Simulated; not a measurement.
## Si³⁺: atomic calculation

Si³⁺ (Z = 14, 11 electrons) in the configuration [Ne] 3s1 (high spin). Computed at this level: non-relativistic Kohn-Sham, exchange-only LDA, spin-polarised, spherical densities, point nucleus (the in-house radial solver).

## Input file
```
Z 14
configuration [Ne] 3s1
relativity non-relativistic
functional lda,
spin polarised
nucleus point
```

Energies in input and log are in hartree, lengths in bohr.

Hardware: 1 CPU thread, shared host.

## Log
```
1s      1   1.0000         -66.47093674
2s      1   1.0000          -6.33727565
2p      1   3.0000          -4.77992688
3s      1   1.0000          -1.45500726
1s      2   1.0000         -66.46318140
2s      2   1.0000          -6.32501676
2p      2   3.0000          -4.76697184
3s      2   0.0000          -1.29714682
Etot -285.1738605727285
Ekin 285.1738605714805
Encl -667.9728142200286
Eh 115.41007337814291
Exc -17.784980302323287
err 1.3705395872672607e-10
it 15
```

## Orbitals

```tsv
orbital	occupation	energy (eV)	⟨r⟩ (bohr)	outer maximum (bohr)
1s up	1	−1808.8	0.1120	0.0732
1s down	1	−1808.6	0.1120	0.0732
2s up	1	−172.446	0.5713	0.457
2s down	1	−172.112	0.5700	0.457
2p up	3	−130.068	0.5370	0.387
2p down	3	−129.716	0.5348	0.387
3s up	1	−39.593	1.851	1.64
3s down	0	−35.297	1.851	1.61
```

## Slater integrals of the outer shells (hartree)

```csv
integral,value
"F0(3s,3s)",0.4860
"F0(3s,2p)",0.6414
"G1(3s,2p)",0.0519
"F0(3s,2s)",0.6366
"G0(3s,2s)",0.0412
"F0(3s,1s)",0.7053
"G0(3s,1s)",0.0202
"F0(2p,2p)",1.7142
"F2(2p,2p)",0.7855
"F0(2p,2s)",1.6379
"G1(2p,2s)",0.9752
"F0(2p,1s)",2.4194
"G1(2p,1s)",0.3300
"F0(2s,2s)",1.5884
```

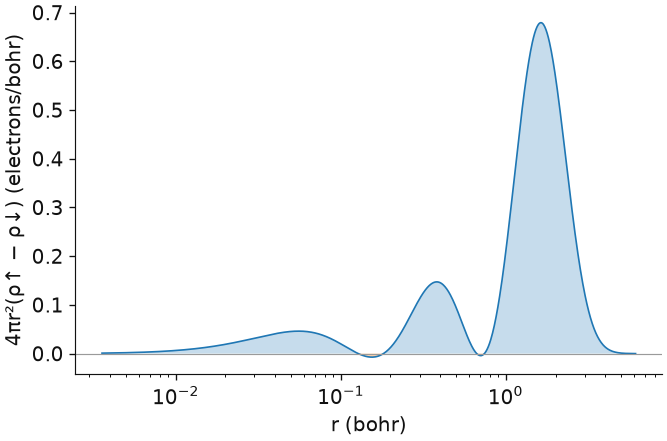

Fig. 1: The radial spin density. The curve integrates to 1 unpaired electron, held by 3s (+1). Its largest value, 0.679 electrons/bohr, lies near r = 1.6 bohr. Regions of the opposite sign are negligible. At the nucleus the spin density is 6.76 bohr⁻³.

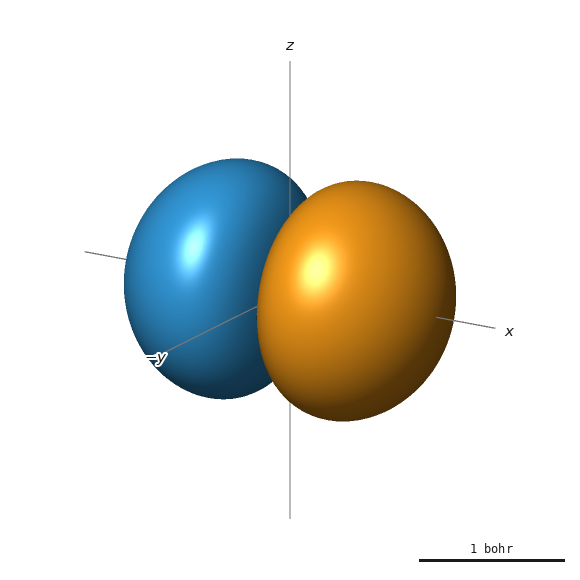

Fig. 2: The 2p(x) orbital of down spin. The radial function comes from the spherical calculation and is multiplied by a real spherical harmonic; the overall sign is chosen so that the largest lobe of P(r) is positive. The surface of constant |ψ| that holds about 95 % of the electron is drawn, orange where ψ is positive and blue where it is negative. It has the nodal plane yz and no radial node. The maximum of P² lies at 0.387 bohr, ⟨r⟩ = 0.535 bohr, 90 % of the charge lies within 0.898 bohr, and the eigenvalue is −129.7 eV, with 3 electrons in the shell for this spin.

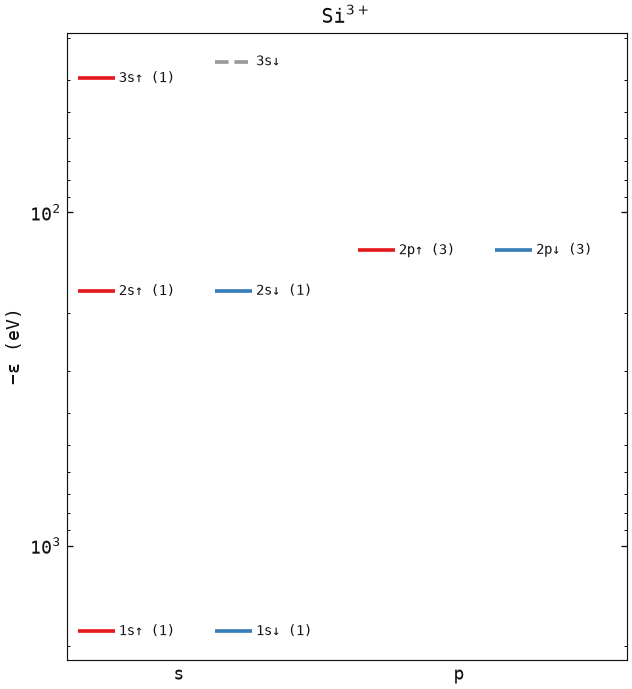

Fig. 3: The occupied levels and a few empty ones, on a logarithmic scale of binding energy, are drawn (occupations in brackets, up spins at the left of each column and down spins at the right, empty levels dashed). The highest occupied level is 3s up at −39.6 eV. The highest 3 occupied levels, from the top down, are 3s up (−39.6 eV), 2p down (−129.7 eV), 2p up (−130.1 eV). The lowest empty level drawn is 3s down at −35.3 eV. The largest exchange splitting (down less up) among the shells drawn in both spins is that of 3s, 4.30 eV.

## Key numbers

```tsv
quantity	value
outcome	converged
total energy	−285.173861 hartree
kinetic energy	285.173861 hartree
electron–nucleus energy	−667.972814 hartree
Hartree energy	115.410073 hartree
exchange–correlation energy	−17.784980 hartree
radius at density 0.001 e/bohr³	3.03 bohr
SCF iterations	15
```

Time and hardware: the run behind this took 0.16 s (wall time) on one thread (processor not recorded).
